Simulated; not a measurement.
# Run report: C2H5ClSi (charge −1), geometry relaxation

- system: C2H5ClSi, charge −1, multiplicity 2
- method: PBE0/def2-SVP, UKS

The geometry comes from this level: PBE0-D4/def2-TZVP. Figures and captions count atoms from 1; the log counts them from 0 in places.

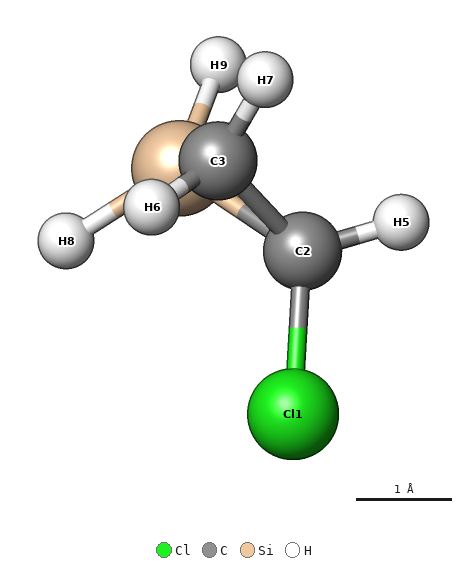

*The starting structure (ball-and-stick view, seen at a tilt; atoms are numbered from 1 in the order of the input).*

Bond lengths as drawn: C–C 1.53 Å, C–Cl 1.76 Å, C–H 1.08 to 1.09 Å, C–Si 1.85 Å and H–Si 1.47 to 1.48 Å.

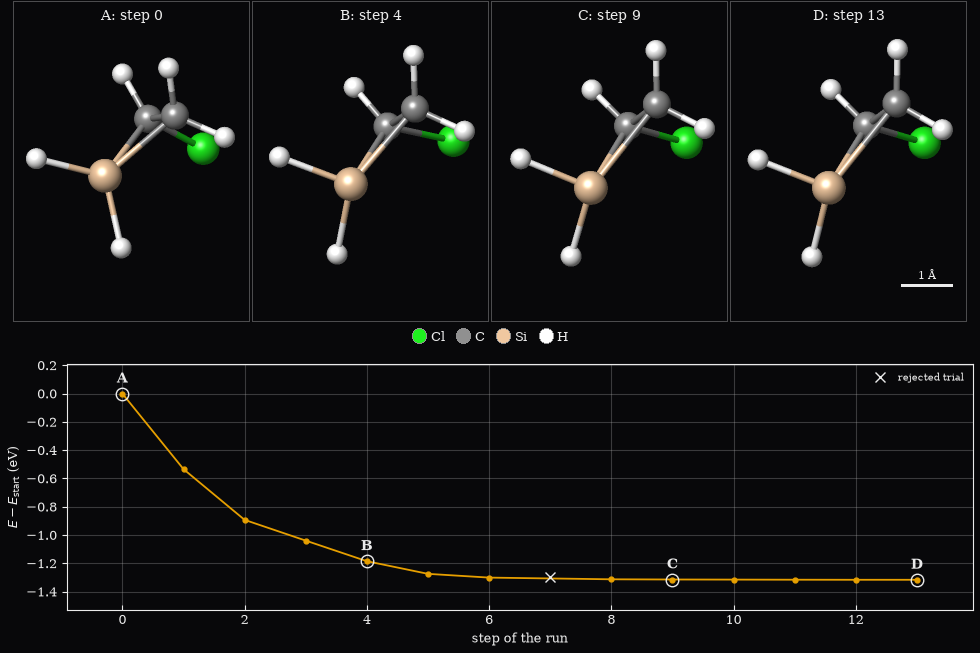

*Frames of the relaxation (ball-and-stick view, seen at a tilt) above the curves, on which the letters mark them (the first geometry is step 0 here and step 1 in the log).*

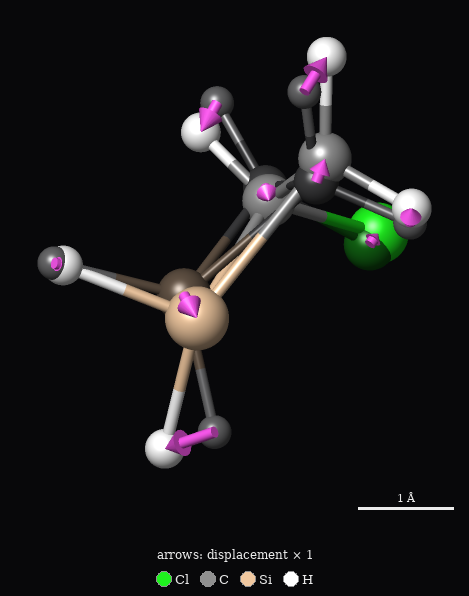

*Start (faint) and end (solid) with the displacements as pink arrows, at true length (ball-and-stick view, seen at a tilt). The two geometries are laid on each other by the best rigid fit.*

H8 moves most after the best rigid fit: 0.69 Å. Largest moves by element: H 0.69 Å, Si 0.35 Å, C 0.26 Å, Cl 0.16 Å. Among the contacts that change: C3–Si4 1.853 → 2.155 Å, Cl1–C2 1.761 → 1.923 Å, Si4–H8 1.475 → 1.572 Å, C2–C3 1.532 → 1.469 Å. Among the angles that change: C3–Si4–H8 118.0° → 145.9°, Si4–C3–H7 122.5° → 140.7°, Si4–C3–H6 116.3° → 99.0°. The energy falls by 1.316 eV in 13 geometry steps. Largest force component: 2.3 eV/Å at the start, 0.0083 eV/Å at the end. The line search rejected the trial step at point 7 (counted from 0) and went back. (Atoms are counted from 1 in the order of the input.)

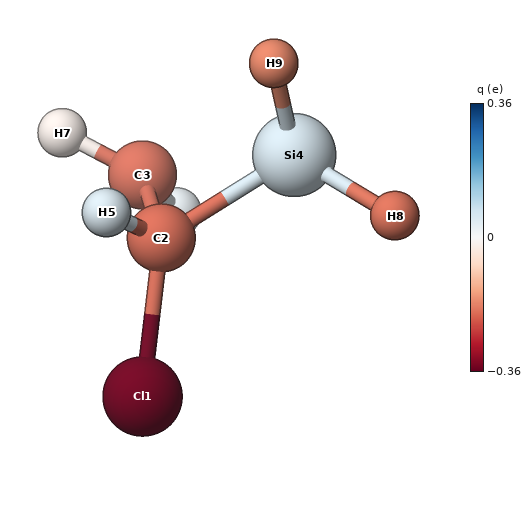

*Mulliken charges, as the colour of each atom (ball-and-stick view, seen at a tilt; atoms are numbered from 1 in the order of the input).*

By element: Cl −0.35, C −0.20, Si +0.06 and H −0.19 to +0.05 e.

The input that produced these results follows, with the program's output.

**Input**
```yaml
crystal:
  periodic: [false, false, false]
  atoms:
    - {symbol: Cl, position_ang: [-0.610200, -0.416600, -2.254300]}
    - {symbol: C, position_ang: [-0.442600, 0.373500, -0.689900]}
    - {symbol: C, position_ang: [0.930400, 0.305100, -0.014300]}
    - {symbol: Si, position_ang: [-0.417500, -0.575100, 0.903900]}
    - {symbol: H, position_ang: [-0.899600, 1.356600, -0.714500]}
    - {symbol: H, position_ang: [1.659300, -0.322300, -0.518200]}
    - {symbol: H, position_ang: [1.345700, 1.248900, 0.324100]}
    - {symbol: H, position_ang: [-0.452800, -2.048100, 0.838700]}
    - {symbol: H, position_ang: [-1.023900, 0.031800, 2.107300]}
basis:
  gaussian:
    orbitals: def2-SVP
hamiltonian:
  xc: {name: PBE0}
magnetization:
  spin_polarized: true
  initial_magnetization: 1
total_charge: -1
relax: {}
```

Run as:
```bash
dft run input.yaml --threads 1 --pin off --max-ram 3480MiB --events-out events.jsonl --progress --plain --runs-dir runs
```

**Output**
```
The last accepted step is kept in runs//last_step.txt (removed where the run ends without a failure and the disk answers)
Functional definition: PBE0
  name "PBE0"
  parameter a = 0.25
  parameter kappa = 0.804
  parameter beta = 0.06672455060314922
  exchange = (1 - a)*pbe_x(kappa = kappa, mu = beta*pi^2/3) + a*exact_x
  correlation = pbe_c(beta = beta)
950 factors; integrals over basis functions are off by at most 4.2e-4 eV
mean field evaluation 1: about -22531.8348 eV, gradient 2.2e1 eV
mean field evaluation 2: about -22530.1473 eV, gradient 2.8e1 eV
mean field evaluation 4: about -22534.4085 eV, gradient 1.2e0 eV
mean field evaluation 8: about -22534.4321 eV, gradient 8.1e-2 eV
mean field evaluation 16: about -22534.4325 eV, gradient 5.9e-4 eV
mean field evaluation 32: about -22534.3104 eV, gradient 1.1e0 eV
mean field -22534.43245546 eV, -828.1251183512 hartree, gradient 1.5e-5 eV, S^2 0.756101; 4 other end points of the search recorded, 0 dependent functions left out
the calculation of the forces begins
reference -22534.43248082 eV, -828.1251192832 hartree; 25, 24 occupied and 64, 65 virtual orbitals, 950 factors
relax step   1: F+E_penalty+E_count = -22534.43245546 eV  Δ(F+E_penalty+E_count) = +0.000e0 eV  max|allowed force component| = 2.297e0 eV/Å  Δτ_max = 0.0000 Å  (66 SCF iters, accepted)
these checks for a lower state are left out or cut short: starts, cluster_reference, orbital_swaps, neighbouring_geometries, increment
950 factors; integrals over basis functions are off by at most 4.5e-4 eV
mean field -22534.96632765 eV, -828.1447377925 hartree, gradient 2.3e-5 eV, S^2 0.757542; 0 other end points of the search recorded, 0 dependent functions left out
[... from here on the field's lines of each further geometry are left out, up to the last ...]
relax step   2: F+E_penalty+E_count = -22534.96632765 eV  Δ(F+E_penalty+E_count) = -5.339e-1 eV  max|allowed force component| = 1.952e0 eV/Å  Δτ_max = 0.1948 Å  (39 SCF iters, accepted)
relax step   3: F+E_penalty+E_count = -22535.32498996 eV  Δ(F+E_penalty+E_count) = -3.587e-1 eV  max|allowed force component| = 1.214e0 eV/Å  Δτ_max = 0.1969 Å  (36 SCF iters, accepted)
relax step   4: F+E_penalty+E_count = -22535.47161973 eV  Δ(F+E_penalty+E_count) = -1.466e-1 eV  max|allowed force component| = 1.115e0 eV/Å  Δτ_max = 0.1849 Å  (36 SCF iters, accepted)
relax step   5: F+E_penalty+E_count = -22535.61724315 eV  Δ(F+E_penalty+E_count) = -1.456e-1 eV  max|allowed force component| = 6.897e-1 eV/Å  Δτ_max = 0.0936 Å  (36 SCF iters, accepted)
relax step   6: F+E_penalty+E_count = -22535.70660205 eV  Δ(F+E_penalty+E_count) = -8.936e-2 eV  max|allowed force component| = 5.224e-1 eV/Å  Δτ_max = 0.1570 Å  (33 SCF iters, accepted)
relax step   7: F+E_penalty+E_count = -22535.73311557 eV  Δ(F+E_penalty+E_count) = -2.651e-2 eV  max|allowed force component| = 2.062e-1 eV/Å  Δτ_max = 0.0524 Å  (35 SCF iters, accepted)
relax step   8: F+E_penalty+E_count = -22535.72642647 eV  Δ(F+E_penalty+E_count) = +6.689e-3 eV  max|allowed force component| = 3.442e-1 eV/Å  Δτ_max = 0.1731 Å  (34 SCF iters, rejected (line search))
relax step   9: F+E_penalty+E_count = -22535.74514875 eV  Δ(F+E_penalty+E_count) = -1.203e-2 eV  max|allowed force component| = 1.603e-1 eV/Å  Δτ_max = 0.0846 Å  (34 SCF iters, accepted)
relax step  10: F+E_penalty+E_count = -22535.74654333 eV  Δ(F+E_penalty+E_count) = -1.395e-3 eV  max|allowed force component| = 1.450e-1 eV/Å  Δτ_max = 0.0253 Å  (34 SCF iters, accepted)
relax step  11: F+E_penalty+E_count = -22535.74728242 eV  Δ(F+E_penalty+E_count) = -7.391e-4 eV  max|allowed force component| = 1.256e-1 eV/Å  Δτ_max = 0.0186 Å  (35 SCF iters, accepted)
relax step  12: F+E_penalty+E_count = -22535.74807558 eV  Δ(F+E_penalty+E_count) = -7.932e-4 eV  max|allowed force component| = 3.772e-2 eV/Å  Δτ_max = 0.0386 Å  (33 SCF iters, accepted)
relax step  13: F+E_penalty+E_count = -22535.74855035 eV  Δ(F+E_penalty+E_count) = -4.748e-4 eV  max|allowed force component| = 2.237e-2 eV/Å  Δτ_max = 0.0096 Å  (30 SCF iters, accepted)
the calculation of the forces begins
reference -22535.74864615 eV, -828.1734874671 hartree; 25, 24 occupied and 64, 65 virtual orbitals, 950 factors
relax step  14: F+E_penalty+E_count = -22535.74862023 eV  Δ(F+E_penalty+E_count) = -6.989e-5 eV  max|allowed force component| = 8.333e-3 eV/Å  Δτ_max = 0.0064 Å  (30 SCF iters, accepted)
950 factors; integrals over basis functions are off by at most 3.4e-4 eV
mean field -22535.74862023 eV, -828.1734865146 hartree, gradient 9.3e-6 eV, S^2 0.756086; 1 other end points of the search recorded, 0 dependent functions left out
the calculation of the forces begins
reference -22535.74864615 eV, -828.1734874671 hartree; 25, 24 occupied and 64, 65 virtual orbitals, 950 factors
Total energy: -22535.74864615 eV, -828.1734874671 hartree
Atom 0 at    -0.559709    -0.324266    -2.378733 Å, force    -0.000687     0.001618    -0.002847 eV/Å
Atom 1 at    -0.301995     0.229893    -0.555605 Å, force     0.008333     0.001053     0.003369 eV/Å
Atom 2 at     1.054985     0.526513    -0.077033 Å, force    -0.006574    -0.006056     0.001427 eV/Å
Atom 3 at    -0.214444    -0.840500     1.000886 Å, force    -0.006011    -0.002569    -0.000461 eV/Å
Atom 4 at    -0.984901     1.085466    -0.476221 Å, force     0.001579    -0.004045    -0.000077 eV/Å
Atom 5 at     1.834424    -0.177787    -0.394086 Å, force    -0.006237     0.007969     0.000256 eV/Å
Atom 6 at     1.421294     1.569937    -0.034164 Å, force     0.004232    -0.002468    -0.002394 eV/Å
Atom 7 at    -1.140817    -2.106925     0.905484 Å, force     0.005002     0.006531     0.002262 eV/Å
Atom 8 at    -1.020037    -0.008532     1.992271 Å, force     0.000363    -0.002032    -0.001534 eV/Å
Dipole moment:     0.024970     0.342147    -0.453752 e Å
```

**Trajectory as extended XYZ (Å, eV, eV/Å), 14 frames, from step=1 to step=14**
```
9
Properties=species:S:1:pos:R:3:forces:R:3 step=1 energy=-22534.43245
Cl   -0.6102   -0.4166   -2.2543   -0.1174  -0.6995  -2.2974
C    -0.4426    0.3735   -0.6899    0.3239   0.2006   0.5563
C     0.9304    0.3051   -0.0143    0.0086   0.8457  -0.2734
Si   -0.4175   -0.5751    0.9039   -0.3517  -0.9590   2.0349
H    -0.8996    1.3566   -0.7145   -0.2531   0.5245   0.0059
H     1.6593   -0.3223   -0.5182    0.2559  -0.2902  -0.1123
H     1.3457    1.2489    0.3241    0.5528   0.6509  -0.0107
H    -0.4528   -2.0481    0.8387   -0.4312  -0.3582  -0.2307
H    -1.0239    0.0318    2.1073    0.0124   0.0851   0.3273
9
Properties=species:S:1:pos:R:3:forces:R:3 step=2 energy=-22534.96633
Cl   -0.4989   -0.3831   -2.3664   -0.0905  -0.5432  -1.9524
C    -0.4539    0.3138   -0.6901    0.5295   0.2222   1.4394
C     0.9250    0.3419   -0.0114   -0.5750   0.8356  -0.0099
Si   -0.3872   -0.5923    0.9770    0.4043  -0.4391   0.5512
H    -0.9442    1.2955   -0.7125   -0.0956   0.0223  -0.0283
H     1.6685   -0.3044   -0.4896    0.0870  -0.1493   0.0323
H     1.3456    1.3316    0.2426    0.2986   0.1668  -0.1411
H    -0.6437   -2.0699    0.8061   -0.5533  -0.0588   0.0095
H    -0.9224    0.0207    2.2272   -0.0049  -0.0565   0.0993
9
Properties=species:S:1:pos:R:3:forces:R:3 step=3 energy=-22535.32499
Cl   -0.4569   -0.3658   -2.5080   -0.0622  -0.0743  -0.4159
C    -0.4448    0.2585   -0.6685    0.6947   0.6308   1.2144
C     0.9339    0.4006   -0.0070   -0.4120   0.3745  -0.4862
Si   -0.2963   -0.6233    1.0426    0.2165  -1.1029  -0.3288
H    -0.9774    1.2288   -0.6867   -0.0114  -0.2705  -0.1385
H     1.6837   -0.2746   -0.4566   -0.0361   0.0932   0.1956
H     1.3735    1.4134    0.1779   -0.0756  -0.2178  -0.1754
H    -0.8404   -2.0760    0.8116   -0.1333   0.4318   0.3039
H    -0.8865   -0.0077    2.2774   -0.1807   0.1352  -0.1690
9
Properties=species:S:1:pos:R:3:forces:R:3 step=4 energy=-22535.47162
Cl   -0.4803   -0.3183   -2.5763   -0.0440   0.2226   0.7597
C    -0.4144    0.2329   -0.6071    1.1151   0.5077   0.4874
C     0.9817    0.4392   -0.0188   -0.4300   0.4448  -0.8742
Si   -0.1493   -0.7183    1.0807   -0.9805  -0.9382  -0.1061
H    -1.0079    1.1753   -0.5894    0.1265  -0.5074  -0.1447
H     1.7381   -0.2325   -0.4723   -0.1881   0.1471   0.2372
H     1.4154    1.4715    0.1148   -0.2682  -0.4908  -0.0893
H    -0.9933   -2.1096    0.9101    0.4119   0.5895   0.1625
H    -1.0013    0.0135    2.1411    0.2573   0.0247  -0.4325
9
Properties=species:S:1:pos:R:3:forces:R:3 step=5 energy=-22535.61724
Cl   -0.4869   -0.3117   -2.5074   -0.0099   0.1369   0.5937
C    -0.3914    0.2195   -0.6061    0.6897   0.2610   0.2068
C     0.9879    0.4389   -0.0194   -0.2093   0.4983  -0.6050
Si   -0.1481   -0.7684    1.0488   -0.5799  -0.3936  -0.0851
H    -1.0339    1.1231   -0.5762    0.2030  -0.3347  -0.0438
H     1.7688   -0.2063   -0.4584   -0.1487   0.0826   0.0816
H     1.3814    1.4783    0.1268   -0.1343  -0.3169  -0.0637
H    -1.0509   -2.0687    0.8927    0.1036   0.1378   0.1561
H    -0.9381    0.0489    2.0819    0.0858  -0.0714  -0.2406
9
Properties=species:S:1:pos:R:3:forces:R:3 step=6 energy=-22535.70660
Cl   -0.4929   -0.2986   -2.3510    0.0272  -0.2297  -0.5224
C    -0.3310    0.2188   -0.5994   -0.3947  -0.0093   0.2401
C     1.0199    0.4650   -0.0421    0.4647   0.4094  -0.0206
Si   -0.1505   -0.8531    0.9821   -0.2149   0.1559   0.0699
H    -1.0233    1.0726   -0.5418    0.1459  -0.0659   0.2272
H     1.8153   -0.1382   -0.4980   -0.0068  -0.0509  -0.0188
H     1.3608    1.5101    0.1105   -0.0138  -0.0377   0.0299
H    -1.1712   -2.0492    0.9720   -0.0965  -0.1988  -0.0805
H    -0.9383    0.0264    1.9505    0.0889   0.0270   0.0751
9
Properties=species:S:1:pos:R:3:forces:R:3 step=7 energy=-22535.73312
Cl   -0.4864   -0.3178   -2.3850   -0.0163  -0.0440  -0.0798
C    -0.3395    0.2176   -0.5968   -0.0349  -0.0389   0.1393
C     1.0167    0.4735   -0.0424    0.2062   0.1689  -0.0814
Si   -0.1738   -0.8421    0.9874   -0.0924   0.0497  -0.0070
H    -1.0244    1.0733   -0.5260    0.0449  -0.0183   0.0276
H     1.8092   -0.1454   -0.4845   -0.0244  -0.0141   0.0139
H     1.3646    1.5152    0.1104   -0.0318  -0.0143  -0.0153
H    -1.1671   -2.0783    0.9376   -0.0330   0.0317   0.0244
H    -0.9105    0.0577    1.9821   -0.0183  -0.1207  -0.0217
9
Properties=species:S:1:pos:R:3:forces:R:3 step=8 energy=-22535.72643 accepted=F
Cl   -0.5188   -0.3188   -2.3611   -0.0172  -0.0800  -0.0670
C    -0.2920    0.1952   -0.5590    0.3169   0.2765   0.1494
C     1.0682    0.5382   -0.0689   -0.2857  -0.3442  -0.1699
Si   -0.2192   -0.8717    0.9970    0.0085  -0.0494  -0.0079
H    -0.9903    1.0286   -0.4541   -0.1338   0.1712  -0.0328
H     1.8578   -0.1284   -0.4392    0.0201  -0.0293   0.0672
H     1.3995    1.5926   -0.0405   -0.0386   0.0294   0.0575
H    -1.2411   -2.0779    0.9082    0.1540   0.0438   0.0334
H    -0.9752   -0.0041    2.0003   -0.0241  -0.0182  -0.0300
9
Properties=species:S:1:pos:R:3:forces:R:3 step=9 energy=-22535.74515
Cl   -0.5145   -0.3279   -2.3801   -0.0183   0.0045   0.0174
C    -0.3186    0.2187   -0.5776    0.1603   0.0282   0.0961
C     1.0449    0.5046   -0.0607   -0.1077  -0.0382  -0.0735
Si   -0.1969   -0.8441    0.9917    0.0037  -0.0215  -0.0234
H    -1.0017    1.0727   -0.4928   -0.0157   0.0251  -0.0347
H     1.8319   -0.1506   -0.4594   -0.0369   0.0106   0.0527
H     1.3909    1.5520    0.0390   -0.0129  -0.0148  -0.0129
H    -1.1772   -2.0809    0.9305    0.0143  -0.0079  -0.0115
H    -0.9700    0.0093    1.9922    0.0133   0.0140  -0.0103
9
Properties=species:S:1:pos:R:3:forces:R:3 step=10 energy=-22535.74654
Cl   -0.5268   -0.3299   -2.3738   -0.0121  -0.0035  -0.0226
C    -0.3148    0.2204   -0.5719    0.1450   0.0631   0.0535
C     1.0467    0.5125   -0.0625   -0.0923  -0.0643  -0.0742
Si   -0.2005   -0.8455    0.9882   -0.0223  -0.0314   0.0423
H    -0.9959    1.0760   -0.4882   -0.0272   0.0149  -0.0216
H     1.8325   -0.1583   -0.4352   -0.0176   0.0251   0.0166
H     1.3946    1.5605    0.0166    0.0029  -0.0121   0.0045
H    -1.1744   -2.0877    0.9194    0.0291   0.0121  -0.0018
H    -0.9726    0.0059    1.9904   -0.0055  -0.0037   0.0033
9
Properties=species:S:1:pos:R:3:forces:R:3 step=11 energy=-22535.74728
Cl   -0.5361   -0.3285   -2.3750    0.0004  -0.0064  -0.0323
C    -0.3105    0.2255   -0.5701    0.0577  -0.0066   0.1256
C     1.0478    0.5176   -0.0665   -0.0444  -0.0562  -0.0495
Si   -0.2053   -0.8460    0.9938   -0.0191   0.0333  -0.0525
H    -0.9896    1.0838   -0.4917   -0.0236  -0.0052   0.0015
H     1.8313   -0.1649   -0.4205   -0.0025   0.0242   0.0066
H     1.4005    1.5648   -0.0004    0.0139  -0.0109   0.0080
H    -1.1661   -2.0966    0.9160    0.0292   0.0281  -0.0011
H    -0.9833   -0.0020    1.9973   -0.0115  -0.0003  -0.0063
9
Properties=species:S:1:pos:R:3:forces:R:3 step=12 energy=-22535.74808
Cl   -0.5568   -0.3267   -2.3778    0.0025   0.0155   0.0224
C    -0.3023    0.2289   -0.5560   -0.0220  -0.0377   0.0008
C     1.0555    0.5230   -0.0775   -0.0122   0.0170   0.0220
Si   -0.2085   -0.8434    1.0033   -0.0322   0.0214  -0.0370
H    -0.9888    1.0818   -0.4729    0.0250  -0.0115  -0.0129
H     1.8378   -0.1708   -0.4074   -0.0016  -0.0298  -0.0013
H     1.4186    1.5660   -0.0207    0.0060   0.0272  -0.0042
H    -1.1472   -2.1030    0.9081    0.0186   0.0065   0.0024
H    -1.0195   -0.0021    1.9837    0.0159  -0.0086   0.0078
9
Properties=species:S:1:pos:R:3:forces:R:3 step=13 energy=-22535.74855
Cl   -0.5570   -0.3256   -2.3765   -0.0029  -0.0003  -0.0117
C    -0.3024    0.2294   -0.5562   -0.0224   0.0017  -0.0075
C     1.0544    0.5249   -0.0770    0.0150   0.0032   0.0181
Si   -0.2128   -0.8407    1.0006   -0.0115  -0.0121   0.0032
H    -0.9856    1.0850   -0.4769    0.0067  -0.0079   0.0006
H     1.8348   -0.1756   -0.3998   -0.0063   0.0030   0.0024
H     1.4188    1.5686   -0.0285    0.0072   0.0030  -0.0051
H    -1.1435   -2.1056    0.9059    0.0100   0.0124   0.0028
H    -1.0179   -0.0067    1.9912    0.0042  -0.0030  -0.0028
9
Properties=species:S:1:pos:R:3:forces:R:3 step=14 energy=-22535.74862
Cl   -0.5597   -0.3243   -2.3787   -0.0007   0.0016  -0.0028
C    -0.3020    0.2299   -0.5556    0.0083   0.0011   0.0034
C     1.0550    0.5265   -0.0770   -0.0066  -0.0061   0.0014
Si   -0.2144   -0.8405    1.0009   -0.0060  -0.0026  -0.0005
H    -0.9849    1.0855   -0.4762    0.0016  -0.0040  -0.0001
H     1.8344   -0.1778   -0.3941   -0.0062   0.0080   0.0003
H     1.4213    1.5699   -0.0342    0.0042  -0.0025  -0.0024
H    -1.1408   -2.1069    0.9055    0.0050   0.0065   0.0023
H    -1.0200   -0.0085    1.9923    0.0004  -0.0020  -0.0015
```

**Key numbers**

```tsv
quantity	value
outcome	converged
total energy	−828.173487 hartree
basis functions	89
largest force	0.010 eV/Å
⟨S²⟩	0.756
SCF solution under orbital rotations	stable
hardware	1 thread of Intel Xeon @ 2.90GHz (Ice Lake), 64 GiB of memory available, shared host
wall time	71 s
peak memory	0.26 GiB
```
